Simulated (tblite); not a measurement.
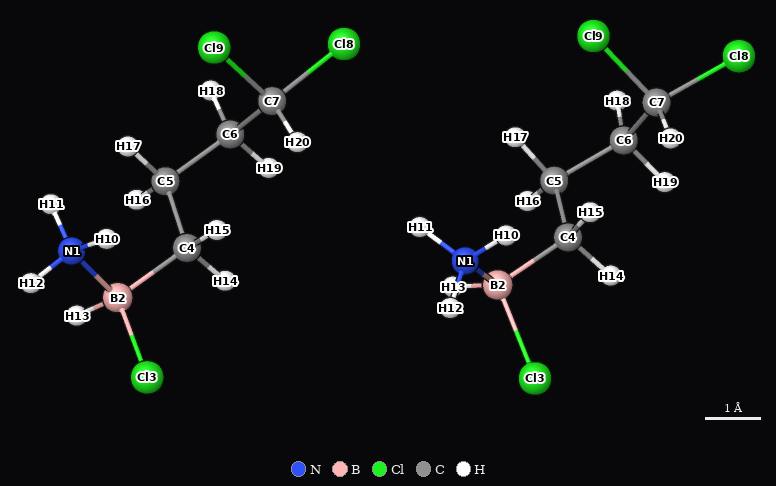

Two geometries of C4H11BCl3N, drawn at one scale. One is the start of a relaxation, the other its converged end. The picture is a ball-and-stick view, seen from a free direction.

Level of theory: GFN2-xTB geometry optimisation, gas phase in tblite. 

Question: Which one is relaxed?

Answer: The left one is the relaxed one. H12 moves most after the best rigid fit: 0.83 Å. By element the largest moves are H 0.83 Å, Cl 0.70 Å, N 0.29 Å, B 0.28 Å, C 0.23 Å. Among the contacts that change: N1–B2 1.530 → 1.636 Å, C4–C5 1.471 → 1.530 Å, C5–H17 1.134 → 1.092 Å, N1–H12 1.057 → 1.017 Å. Bond angles that change, for instance: Cl3–B2–C4 104.3° → 111.2°, C4–C5–H16 113.9° → 108.8°, C6–C5–H16 112.3° → 107.8°. Groups turn about N1–B2 by about 35°, B2–C4 by about 30°. The energy falls by 0.583 eV in 125 geometry steps.

Time and hardware: the GFN2-xTB geometry optimisation behind this (20 atoms in its input) took 1.4 s of wall time on one thread of Arm Neoverse V1, with a peak memory of 0.18 GiB. The host was shared with other jobs.
